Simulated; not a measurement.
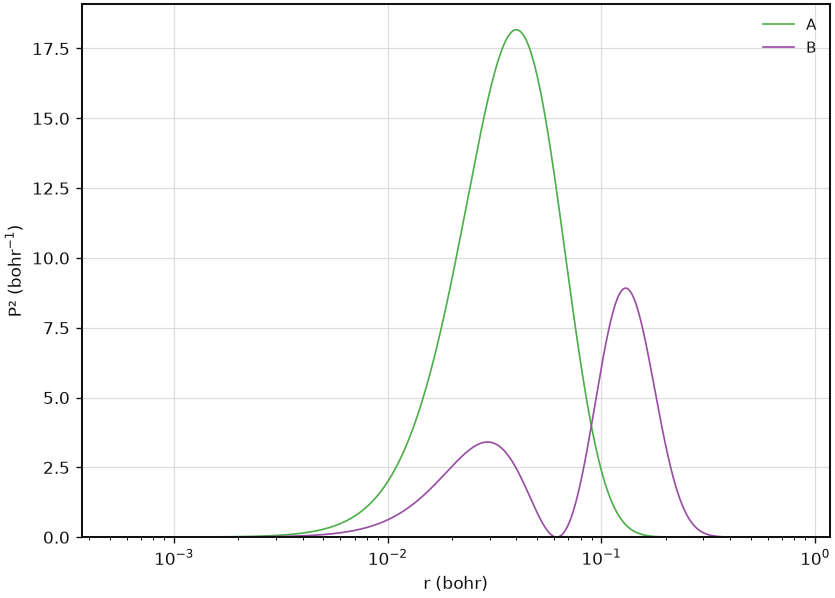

System: the plutonium ion Pu⁷⁵⁺, configuration [Ar] 3d1 (high spin). Theory: scalar-relativistic Kohn-Sham, BLYP, spin-polarised, spherical densities, point nucleus (computed with the in-house radial solver).

The plot shows the radial probability densities P² of 2p up and 3p up.

Which curve belongs to which orbital?

A is 2p up; B is 3p up. 2p up: outer maximum at 0.0400 bohr, ⟨r⟩ = 0.0515 bohr, 0 nodes, eigenvalue −25.32 keV; 3p up: outer maximum at 0.130 bohr, ⟨r⟩ = 0.138 bohr, 1 node, eigenvalue −10.29 keV.

Run time: the run behind this took 0.21 s of wall time on one thread (processor not recorded).
